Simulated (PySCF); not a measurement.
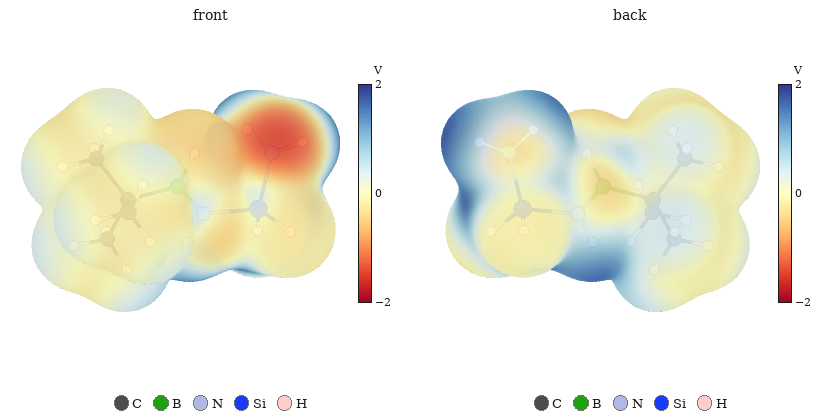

Figure 1: C₄H₁₅BN₂Si (SMILES CC(C)(C)BN[SiH2]N). The molecular electrostatic potential painted on the density surface at 0.002 e/bohr³, seen from the front and from behind; the colour scale runs from red (negative) to blue (positive).

Geometry: GFN2-xTB.

These are results of PBE0/pcSseg-1, SCF density, gas phase, non-relativistic in PySCF, not measurements.

Input file:

```
{"job": {"kind": "nmr", "xc": "PBE0", "basis": "pcSseg-1"}, "charge": 0, "multiplicity": 1}
C     -1.733255     0.476759    -1.275722
C     -1.208590     0.262613     0.149977
C     -1.488373     1.539451     0.956549
C     -2.002434    -0.890130     0.787127
B      0.355952    -0.102845     0.221965
N      1.091775    -0.437752    -0.909910
Si     2.751728    -0.941543    -1.100748
N      3.631592    -0.299340     0.223628
H     -1.186728     1.277968    -1.771147
H     -1.635725    -0.431100    -1.869631
H     -2.788682     0.748739    -1.257566
H     -1.169789     1.418031     1.989050
H     -0.949894     2.384596     0.532198
H     -2.552902     1.774263     0.950490
H     -1.675952    -1.057390     1.810869
H     -1.852736    -1.813001     0.229763
H     -3.068617    -0.662334     0.797136
H      0.904367    -0.100623     1.257820
H      0.581471    -0.440214    -1.781140
H      2.880222    -2.399672    -1.025105
H      3.127546    -0.445029    -2.437746
H      4.628174    -0.421628     0.279089
H      3.356099     0.587167     0.612251
```

Run with:

```sh
OMP_NUM_THREADS=1 python probes_run.py task.json out
```

### Describe the electrostatic potential map.

The most negative region (about −1.4 V) lies over N8, the most positive (about +1.7 V) over Si7, H19 and H22. N8 is a likely acceptor of a hydrogen bond.

Run time: the PBE0/pcSseg-1 NMR shielding run behind this (23 atoms in its input) needed 60 s of wall time on one thread of Arm Neoverse V1, with a peak memory of 1.1 GiB. The host was shared, so the time is rough.
